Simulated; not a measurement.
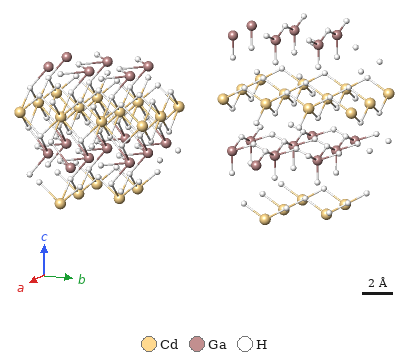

Two geometries of solid CdGaH$_{5}$ (built on the SiSnPd5-123 type type), drawn at one scale. One is the start of a relaxation, the other its converged end. The picture is a ball-and-stick view of the atoms within 5.8 Å of the atom that moves most (axes of the cell of the calculation), seen slightly off an axis.

Theory: DFT, PBEsol, plane waves, PAW. Settings: plane-wave cutoff 420 eV; k-point mesh 6 × 6 × 4; occupations fermi dirac; smearing width 0.05 eV; no spin polarisation; cell and atoms relaxed; force threshold 0.01 eV/Å; at most 120 steps.

Which one is relaxed?

The right one is the relaxed one. Case: shaken. Over 30 accepted moves (33 points after the start) the energy falls by 2.343 eV per cell of the calculation. The largest force component goes from 0.21 to 0.0027 eV/Å. The pressure goes from −2.08 to 0.01 GPa. The SCF was repeated 3 times at an unchanged geometry on a basis and grid sized afresh for the cell, which shifted the energy by 52.1 meV per cell of the calculation at most. The largest move relative to the cell is that of an H atom, 1.93 Å roughly along [−2 0 −1]. Largest moves by element: H 1.93 Å, Ga 1.32 Å, Cd 0.35 Å. The volume changes by +43.1 %, with a 3.119 → 3.190 Å (+2.3 %), b 3.061 → 3.204 Å (+4.7 %), c 6.104 → 8.158 Å (+33.7 %), α 90.5° → 90.0°, β 90.7° → 90.0°, γ 89.9° → 90.0°. Near-neighbour distances that change, for instance: Ga–H 3.704 → 1.727 Å, Cd–H 2.136 → 4.053 Å, Cd–H 2.161 → 4.053 Å, Cd–H 2.079 → 3.043 Å. New bonds form, among them: Ga–H (3.70 → 1.73 Å). Bonds break, among them: Cd–H (2.08 → 3.04 Å), Cd–H (2.10 → 3.04 Å), Cd–H (2.14 → 4.05 Å), Cd–H (2.16 → 4.05 Å). Among the angles between lasting bonds that change: Cd–H–Cd 97.4° → 118.7°, H–Cd–H 97.4° → 118.7°, H–Cd–H 95.8° → 115.2°. The space group (tolerance 0.01 Å) goes from P1 (No. 1) to Pmm2 (No. 25).

The PBEsol relaxation behind this (7 atoms in its input) took 89 s of wall time on 4 threads of Arm Neoverse V2, with a peak memory of 0.52 GiB. The command was `dft run input.yaml --threads 4 --pin off --max-ram 4608MiB --backend cpu --events-out ev --progress --plain --runs-dir out`. The host was shared, so the time is rough. The program was a development build.
